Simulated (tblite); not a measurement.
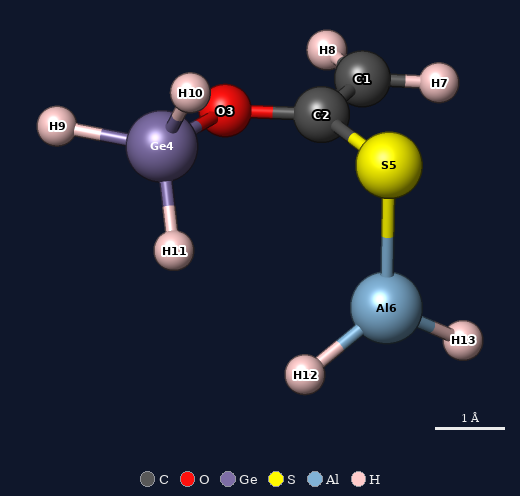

Fig. 1: The structure as given in the input (ball-and-stick view, seen at a tilt; atoms are numbered from 1 in the order of the input). Sticks mark near contacts.

## Run report: C$_{2}$H$_{7}$AlGeOS, geometry relaxation (part 1 of 3)

System: C$_{2}$H$_{7}$AlGeOS.
Method: GFN2-xTB, R-SCC (tblite 0.8.0).

The geometry: force field.

Input file (job.py)
```python
# GFN2-xTB geometry optimisation with ASE
import json
import numpy as np
from ase import Atoms
from tblite.ase import TBLite
from ase.units import kcal, mol as mol_
from ase.units import Debye
from ase.optimize import BFGS

mol = Atoms(
    symbols=["C", "C", "O", "Ge", "S", "Al", "H", "H", "H", "H", "H", "H", "H"],
    positions=[
        [-0.484600, 1.395600, 1.644600],
        [0.036600, 0.487800, 0.900100],
        [-0.453900, -0.823200, 1.007700],
        [0.385500, -2.226600, 0.138700],
        [1.399900, 0.923300, -0.215800],
        [0.029100, 1.377100, -1.963100],
        [-0.171000, 2.469900, 1.571800],
        [-1.308500, 1.215100, 2.297300],
        [-0.431600, -3.518300, 0.583500],
        [1.810300, -2.361400, 0.548700],
        [0.174900, -2.022600, -1.366200],
        [-0.346500, 0.194900, -2.952000],
        [-0.619800, 2.853600, -2.180500],
    ],
)
start = mol.get_positions()

mol.calc = TBLite(method="GFN2-xTB", verbosity=0)
opt = BFGS(mol, trajectory="opt.traj", logfile="-")
done = opt.run(fmax=0.05, steps=300)
print("converged:", done, "after", opt.nsteps, "steps")
print(f"Energy: {mol.get_potential_energy() / (kcal / mol_):.6f} kcal/mol")
print(f"Dipole: {np.linalg.norm(mol.get_dipole_moment()) / Debye:.4f} D")
print("Charges:", np.round(mol.get_charges(), 4))
print("Final positions (angstrom):")
for a in mol:
    print(f"{a.symbol:<2} {a.x:12.6f} {a.y:12.6f} {a.z:12.6f}")
print(f"largest displacement {np.linalg.norm(mol.positions - start, axis=1).max():.4f} angstrom")
json.dump(dict(energy=mol.get_potential_energy(), forces=mol.get_forces().tolist(), dipole=mol.get_dipole_moment().tolist(), charges=mol.get_charges().tolist(),
               symbols=mol.get_chemical_symbols(), start=start.tolist(), final=mol.positions.tolist(), success=bool(done)), open("results.json", "w"))
```

Hardware: 1 thread of Intel Xeon @ 2.50GHz (Skylake/Cascade Lake), 189 GiB of memory available, shared host.

Run as:
```bash
python job.py
```

Log
```
Step     Time          Energy          fmax
BFGS:    0 19:00:36     -494.335435        3.687165
BFGS:    1 19:00:36     -494.487107        2.684737
BFGS:    2 19:00:36     -494.602789        0.883505
BFGS:    3 19:00:36     -494.675491        0.855454
BFGS:    4 19:00:36     -494.710141        0.788697
BFGS:    5 19:00:36     -494.737618        0.442812
BFGS:    6 19:00:36     -494.748568        0.322305
BFGS:    7 19:00:36     -494.760478        0.309370
BFGS:    8 19:00:36     -494.772992        0.345426
BFGS:    9 19:00:36     -494.787554        0.360620
BFGS:   10 19:00:37     -494.797845        0.201279
BFGS:   11 19:00:37     -494.804481        0.152341
BFGS:   12 19:00:37     -494.808951        0.175401
BFGS:   13 19:00:37     -494.813588        0.168778
BFGS:   14 19:00:37     -494.817294        0.156489
BFGS:   15 19:00:37     -494.819964        0.162554
BFGS:   16 19:00:37     -494.822848        0.194917
BFGS:   17 19:00:37     -494.826684        0.246046
BFGS:   18 19:00:37     -494.831302        0.248772
BFGS:   19 19:00:37     -494.835974        0.233992
BFGS:   20 19:00:37     -494.840226        0.179212
BFGS:   21 19:00:37     -494.845184        0.272601
BFGS:   22 19:00:37     -494.853110        0.366984
BFGS:   23 19:00:37     -494.864237        0.362209
BFGS:   24 19:00:37     -494.874910        0.398317
BFGS:   25 19:00:37     -494.885201        0.329381
BFGS:   26 19:00:37     -494.895774        0.251503
BFGS:   27 19:00:37     -494.905455        0.398225
BFGS:   28 19:00:37     -494.917103        0.498735
BFGS:   29 19:00:37     -494.928070        0.393082
BFGS:   30 19:00:37     -494.935354        0.170132
BFGS:   31 19:00:37     -494.940023        0.170921
BFGS:   32 19:00:37     -494.944811        0.244221
BFGS:   33 19:00:37     -494.949704        0.213947
BFGS:   34 19:00:37     -494.955907        0.194867
BFGS:   35 19:00:37     -494.959369        0.172230
BFGS:   36 19:00:37     -494.963726        0.178503
BFGS:   37 19:00:37     -494.967628        0.207383
BFGS:   38 19:00:37     -494.972355        0.214038
BFGS:   39 19:00:37     -494.976124        0.187428
BFGS:   40 19:00:37     -494.978309        0.130101
BFGS:   41 19:00:38     -494.979232        0.092758
BFGS:   42 19:00:38     -494.979862        0.084303
BFGS:   43 19:00:38     -494.980671        0.095129
BFGS:   44 19:00:38     -494.981666        0.101263
BFGS:   45 19:00:38     -494.982592        0.080178
BFGS:   46 19:00:38     -494.983297        0.068586
BFGS:   47 19:00:38     -494.983946        0.074464
BFGS:   48 19:00:38     -494.984762        0.104135
BFGS:   49 19:00:38     -494.985900        0.129622
BFGS:   50 19:00:38     -494.987361        0.115611
BFGS:   51 19:00:38     -494.989149        0.141174
BFGS:   52 19:00:38     -494.991499        0.170079
BFGS:   53 19:00:38     -494.994659        0.188769
BFGS:   54 19:00:38     -494.998490        0.206896
BFGS:   55 19:00:38     -495.002815        0.200628
BFGS:   56 19:00:38     -495.007639        0.196886
BFGS:   57 19:00:38     -495.012182        0.175828
BFGS:   58 19:00:38     -495.016380        0.175306
BFGS:   59 19:00:38     -495.020547        0.179336
BFGS:   60 19:00:38     -495.023946        0.209046
BFGS:   61 19:00:38     -495.027679        0.185151
BFGS:   62 19:00:38     -495.031369        0.160054
BFGS:   63 19:00:38     -495.034919        0.142774
BFGS:   64 19:00:38     -495.037377        0.114948
BFGS:   65 19:00:38     -495.041399        0.158981
BFGS:   66 19:00:38     -495.043695        0.203161
BFGS:   67 19:00:38     -495.050907        0.260417
BFGS:   68 19:00:38     -495.057771        0.220137
BFGS:   69 19:00:38     -495.061923        0.161993
BFGS:   70 19:00:38     -495.062130        0.296733
BFGS:   71 19:00:38     -495.067364        0.146468
BFGS:   72 19:00:38     -495.069213        0.140855
BFGS:   73 19:00:38     -495.079271        0.154152
BFGS:   74 19:00:39     -495.083841        0.198153
BFGS:   75 19:00:39     -495.088682        0.127129
BFGS:   76 19:00:39     -495.091595        0.101518
BFGS:   77 19:00:39     -495.093743        0.109625
BFGS:   78 19:00:39     -495.095819        0.221700
BFGS:   79 19:00:39     -495.098760        0.135022
BFGS:   80 19:00:39     -495.103861        0.111959
BFGS:   81 19:00:39     -495.107187        0.163106
BFGS:   82 19:00:39     -495.110861        0.186771
BFGS:   83 19:00:39     -495.114607        0.157299
BFGS:   84 19:00:39     -495.117408        0.154298
BFGS:   85 19:00:39     -495.119594        0.125766
BFGS:   86 19:00:39     -495.121800        0.142668
BFGS:   87 19:00:39     -495.124001        0.114645
BFGS:   88 19:00:39     -495.126791        0.172244
BFGS:   89 19:00:39     -495.130724        0.249807
BFGS:   90 19:00:39     -495.135219        0.255196
BFGS:   91 19:00:39     -495.139629        0.227004
BFGS:   92 19:00:39     -495.143840        0.167716
BFGS:   93 19:00:39     -495.147189        0.163857
BFGS:   94 19:00:39     -495.150475        0.183079
BFGS:   95 19:00:39     -495.153106        0.125325
BFGS:   96 19:00:39     -495.156796        0.160875
BFGS:   97 19:00:39     -495.159926        0.187117
BFGS:   98 19:00:39     -495.163715        0.187373
BFGS:   99 19:00:39     -495.165958        0.152405
BFGS:  100 19:00:39     -495.167162        0.076305
BFGS:  101 19:00:39     -495.167771        0.054371
BFGS:  102 19:00:39     -495.168375        0.098586
BFGS:  103 19:00:39     -495.169014        0.105496
BFGS:  104 19:00:39     -495.169415        0.051904
BFGS:  105 19:00:39     -495.169633        0.044942
converged: True after 105 steps
Energy: -11418.883086 kcal/mol
Dipole: 2.4738 D
Charges: [-0.1659  0.231  -0.2921  0.2039 -0.3087  0.3875  0.0999  0.0604  0.0246
  0.0493  0.0455 -0.1666 -0.169 ]
Final positions (angstrom):
C     -0.761229     1.364275     0.849143
C      0.052134     0.254350     0.593386
O     -0.286666    -0.949012     0.929150
Ge     0.586602    -2.380936     0.194307
S      1.425172     0.450021    -0.448589
Al    -0.294458     1.751767    -1.240312
H     -0.230384     2.290559     1.089941
H     -1.623310     1.190354     1.484919
H     -0.188753    -3.428156     0.932219
H      2.022212    -2.311767     0.596627
H      0.312649    -2.342081    -1.272743
H     -1.091426     0.861295    -2.219108
H      0.097857     3.214530    -1.474140
largest displacement 1.2394 angstrom
```

Trajectory as extended XYZ (Å, eV, eV/Å), 37 of the 106 frames kept, from step=0 to step=105
```
13
Properties=species:S:1:pos:R:3:forces:R:3 step=0 energy=-494.33544
C    -0.4846    1.3956    1.6446   -0.6905   3.4636   1.0594
C     0.0366    0.4878    0.9001    0.1123  -3.0739  -1.1088
O    -0.4539   -0.8232    1.0077    1.5147   0.8746  -0.9580
Ge    0.3855   -2.2266    0.1387   -1.0645  -0.3289   0.0703
S     1.3999    0.9233   -0.2158   -0.5981  -0.3496  -0.5307
Al    0.0291    1.3771   -1.9631   -0.0307   0.0756   0.3517
H    -0.1710    2.4699    1.5718   -0.2111  -1.2547   0.0816
H    -1.3085    1.2151    2.2973   -0.1739  -0.2485   0.3089
H    -0.4316   -3.5183    0.5835    0.3993   0.9981  -0.1229
H     1.8103   -2.3614    0.5487    0.1602   0.1549   0.0901
H     0.1749   -2.0226   -1.3662    0.0994   0.0630   0.3298
H    -0.3465    0.1949   -2.9520    0.1293   0.3911   0.2528
H    -0.6198    2.8536   -2.1805    0.3537  -0.7652   0.1759
13
Properties=species:S:1:pos:R:3:forces:R:3 step=3 energy=-494.67549
C    -0.4977    1.4252    1.6388   -0.5609   0.5178   0.3861
C     0.0119    0.4625    0.9040    0.3577  -0.3743  -0.6340
O    -0.3930   -0.8111    0.9649    0.1994  -0.1815  -0.1731
Ge    0.3510   -2.2422    0.1384    0.3008   0.1339  -0.1368
S     1.3701    0.9015   -0.2445   -0.2485  -0.2255  -0.1835
Al    0.0261    1.3804   -1.9442   -0.0804  -0.0578   0.1237
H    -0.1681    2.4493    1.5718    0.0335  -0.2048  -0.0384
H    -1.3115    1.2089    2.3108    0.0533  -0.0086   0.1195
H    -0.4163   -3.4665    0.5809   -0.0972   0.4090   0.1485
H     1.8084   -2.3522    0.5508   -0.2543   0.1080  -0.0457
H     0.1793   -2.0193   -1.3489    0.0287   0.0234   0.1215
H    -0.3394    0.2171   -2.9376    0.0754   0.2727   0.1722
H    -0.6004    2.8115   -2.1703    0.1924  -0.4123   0.1400
13
Properties=species:S:1:pos:R:3:forces:R:3 step=6 energy=-494.74857
C    -0.5253    1.4246    1.6319    0.0639  -0.1631  -0.1683
C     0.0082    0.4639    0.8830   -0.1093  -0.0135  -0.0467
O    -0.3580   -0.8217    0.9379   -0.1675   0.0601   0.1284
Ge    0.3667   -2.2349    0.1250    0.1237   0.1161  -0.0656
S     1.3464    0.8733   -0.2688    0.2340  -0.0621   0.0622
Al    0.0161    1.3735   -1.9278   -0.0512  -0.1459   0.0228
H    -0.1626    2.4356    1.5679   -0.0663  -0.0878  -0.0272
H    -1.3125    1.2052    2.3306    0.0273  -0.0368   0.0505
H    -0.4232   -3.4116    0.5964   -0.1744   0.2067   0.1754
H     1.7899   -2.3391    0.5483    0.1450   0.0445   0.0210
H     0.1837   -2.0156   -1.3373    0.0225   0.0225  -0.2008
H    -0.3308    0.2477   -2.9189   -0.0235  -0.0037  -0.0435
H    -0.5782    2.7643   -2.1535   -0.0244   0.0630   0.0917
13
Properties=species:S:1:pos:R:3:forces:R:3 step=9 energy=-494.78755
C    -0.5402    1.4072    1.6104    0.0296  -0.0070   0.0137
C    -0.0042    0.4553    0.8538   -0.0729   0.0258   0.1870
O    -0.3689   -0.8246    0.9420    0.0098  -0.0768  -0.1599
Ge    0.3945   -2.2097    0.1057   -0.3266  -0.1324   0.0762
S     1.3711    0.8439   -0.2713   -0.0164  -0.0650   0.0618
Al    0.0041    1.3458   -1.9085    0.1140   0.0607   0.1882
H    -0.1715    2.4123    1.5589   -0.0241   0.1042  -0.0696
H    -1.3033    1.1952    2.3459    0.1126  -0.0918  -0.1855
H    -0.4581   -3.3368    0.6373    0.0661   0.2670  -0.0143
H     1.8069   -2.3223    0.5504    0.1880   0.0481   0.0050
H     0.1915   -2.0093   -1.3661    0.0632   0.0115  -0.0547
H    -0.3320    0.2612   -2.9191   -0.0943  -0.1971  -0.1684
H    -0.5697    2.7468   -2.1245   -0.0490   0.0529   0.1207
13
Properties=species:S:1:pos:R:3:forces:R:3 step=12 energy=-494.80895
C    -0.5439    1.4022    1.5993    0.0644   0.0825   0.0263
C    -0.0123    0.4475    0.8489    0.1299  -0.0193  -0.0019
O    -0.3769   -0.8305    0.9293   -0.0405   0.0341  -0.0866
Ge    0.3922   -2.2037    0.0983    0.1476   0.0162  -0.0493
S     1.3839    0.8191   -0.2633   -0.0450  -0.0375   0.0817
Al    0.0058    1.3321   -1.8842    0.0046  -0.0319  -0.0763
H    -0.1798    2.4087    1.5458   -0.0090   0.0926  -0.0580
H    -1.2915    1.1787    2.3394   -0.0641  -0.0657  -0.0659
H    -0.4771   -3.2709    0.6632   -0.0647  -0.0519   0.0360
H     1.8275   -2.3066    0.5489   -0.1426   0.0415  -0.0934
H     0.2034   -2.0051   -1.3862    0.0651  -0.0266   0.0904
H    -0.3413    0.2529   -2.9322   -0.0258  -0.0104   0.0433
H    -0.5694    2.7407   -2.0923   -0.0200  -0.0236   0.1537
13
Properties=species:S:1:pos:R:3:forces:R:3 step=15 energy=-494.81996
C    -0.5357    1.4069    1.5967    0.0170  -0.0462  -0.0237
C    -0.0030    0.4457    0.8524   -0.0120   0.0672  -0.0358
O    -0.3857   -0.8288    0.9092   -0.0214   0.0781   0.0287
Ge    0.3992   -2.2027    0.0920   -0.0732   0.0203   0.0429
S     1.3862    0.8028   -0.2509    0.1092   0.0446  -0.1119
Al    0.0098    1.3218   -1.8797   -0.0044  -0.0657  -0.0345
H    -0.1856    2.4207    1.5311   -0.0204  -0.0477   0.0111
H    -1.2924    1.1621    2.3220   -0.0464   0.0535  -0.0448
H    -0.4918   -3.2427    0.6782   -0.0031  -0.0696  -0.0167
H     1.8238   -2.2930    0.5361    0.0200   0.0097  -0.0133
H     0.2193   -2.0071   -1.3855    0.0338  -0.0331  -0.0257
H    -0.3509    0.2443   -2.9343    0.0040   0.0480   0.0864
H    -0.5731    2.7350   -2.0524   -0.0029  -0.0592   0.1371
13
Properties=species:S:1:pos:R:3:forces:R:3 step=18 energy=-494.83130
C    -0.5265    1.4079    1.5910   -0.0846   0.0442  -0.0495
C     0.0094    0.4546    0.8425   -0.0167   0.0127  -0.1251
O    -0.3980   -0.8124    0.8922    0.0770  -0.0507  -0.0267
Ge    0.3945   -2.1962    0.0936   -0.1740  -0.0218   0.0689
S     1.4083    0.7945   -0.2596    0.0296   0.0353  -0.0350
Al    0.0140    1.2995   -1.8789    0.0577   0.0850   0.2266
H    -0.1948    2.4252    1.5183    0.0345   0.0180   0.0618
H    -1.3037    1.1559    2.2942    0.0246   0.0728  -0.0539
H    -0.5080   -3.2293    0.6902    0.0756  -0.0052  -0.0715
H     1.8207   -2.2764    0.5195    0.0718  -0.0104   0.0664
H     0.2430   -2.0167   -1.3884   -0.0263  -0.0298  -0.0514
H    -0.3610    0.2438   -2.9198   -0.0492  -0.0994  -0.0929
H    -0.5776    2.7147   -1.9801   -0.0199  -0.0507   0.0823
13
Properties=species:S:1:pos:R:3:forces:R:3 step=20 energy=-494.84023
C    -0.5233    1.4106    1.5788   -0.0656   0.0924  -0.1388
C     0.0174    0.4644    0.8243   -0.0191  -0.0149  -0.1042
O    -0.4030   -0.7997    0.8757    0.0789  -0.0343  -0.0460
Ge    0.3805   -2.1910    0.0985    0.1149  -0.0182  -0.0774
S     1.4323    0.7894   -0.2695    0.0256  -0.0057   0.1523
Al    0.0204    1.2842   -1.8624   -0.0389   0.0360   0.1357
H    -0.2004    2.4297    1.5120    0.0744   0.0672   0.0651
H    -1.3129    1.1562    2.2664    0.0324   0.0445  -0.0374
H    -0.5183   -3.2183    0.6966    0.0260  -0.0514  -0.0385
H     1.8221   -2.2623    0.5098   -0.0763  -0.0244   0.0760
H     0.2619   -2.0278   -1.3948   -0.0741  -0.0350   0.0222
H    -0.3732    0.2377   -2.9123   -0.0293  -0.0553  -0.0600
H    -0.5830    2.6922   -1.9081   -0.0488  -0.0008   0.0511
13
Properties=species:S:1:pos:R:3:forces:R:3 step=23 energy=-494.86424
C    -0.5295    1.4350    1.5133    0.0405   0.0668  -0.1600
C     0.0302    0.4913    0.7605    0.0091   0.0072   0.1471
O    -0.3978   -0.7731    0.8233   -0.0831   0.0766  -0.0562
Ge    0.3670   -2.1858    0.0940    0.3066  -0.0581  -0.1840
S     1.5014    0.7777   -0.2633    0.0440  -0.0133   0.1867
Al    0.0242    1.2481   -1.7945   -0.2158  -0.2132  -0.1562
H    -0.1958    2.4547    1.5107    0.0961  -0.0083  -0.0630
H    -1.3293    1.1699    2.1855    0.0003   0.0066  -0.0777
H    -0.5339   -3.2047    0.6999    0.0122  -0.0279  -0.0189
H     1.8104   -2.2343    0.5059   -0.0911  -0.0706   0.1180
H     0.2905   -2.0647   -1.4067   -0.1233  -0.0244   0.0125
H    -0.4075    0.2159   -2.8992    0.1008   0.2087   0.2427
H    -0.6094    2.6353   -1.7146   -0.0962   0.0498   0.0092
```

Run time: the tblite run behind this (13 atoms in its input) took 7.6 s of wall time on one thread of Intel Xeon at 2.5 GHz (Skylake/Cascade Lake). The machine was shared with other jobs, which can slow a run.
